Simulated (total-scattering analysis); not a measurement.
# The surroundings of an atom in amorphous C₈₃H₁₇

Amorphous C₈₃H₁₇ at 300 K, in a periodic box of 600 atoms; classical molecular dynamics, AIREBO (Stuart, Tutein and Harrison, J. Chem. Phys. 112, 6472 (2000)). The density is 1.87 g/cm³, the mean pressure −4.5 GPa at fixed volume. All curves are averages over 3.1 ps. How it was made: 600 atoms placed at random at 1.87 g/cm³, melted at 5000 K for 4 ps, cooled at 400 K/ps. So fast a quench leaves no time for crystals.

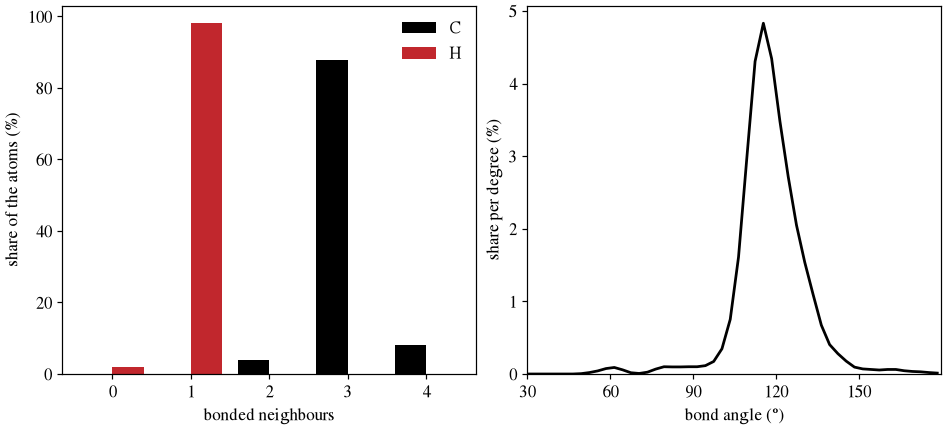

Two atoms count as bonded up to 1.28 Å for C–H and 1.82 Å for C–C, each the first minimum of its pair function. 88 % of the C atoms have three neighbours (3.04 on average). Nearly all H atoms have one neighbour. The angle between two bonds at an atom is most often about 116°.

Values given without a source come from calculations.

The run (LAMMPS, dynamics of 84085 steps in all, H103C497, 600 atoms) took 24 min on 1 thread of Arm Neoverse V1, shared host.
